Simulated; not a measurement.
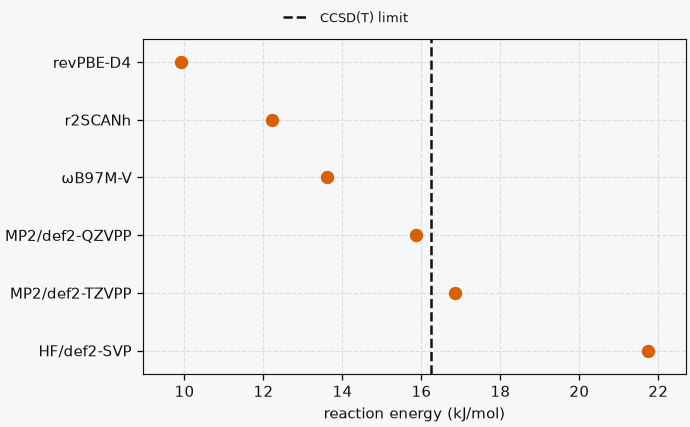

Electronic reaction energy of C₄H₉FO (CCCOCF) + HCl (Cl) → C₃H₆ClFO (FCOCCCl) + CH₄ (C) (SMILES in brackets) at several levels (functionals in def2-TZVPP unless a basis is named), isolated molecules at PBE0-D4 triple-zeta geometries, minima by their frequencies, no zero-point or thermal terms. The line is frozen-core CCSD(T) at the basis limit (MP2 extrapolated from triple and quadruple zeta, plus CCSD(T) less MP2 in a smaller set). No dispersion term is added to r2SCANh. The distance of MP2/def2-QZVPP, MP2/def2-TZVPP and HF/def2-SVP to the limit includes basis error.

What range do the values span, the line included?

From 9.9 kJ/mol (revPBE-D4) to 21.7 kJ/mol (HF/def2-SVP).

What do zero-point energy and temperature add?

Zero-point change 2.6 kJ/mol; at 298.15 K and 1 bar the CCSD(T) limit plus thermal terms gives an enthalpy of reaction of 18.7 and a free energy of 18.9 kJ/mol (harmonic PBE0-D4 modes, ideal gas).

Note: one conformer of each flexible molecule.
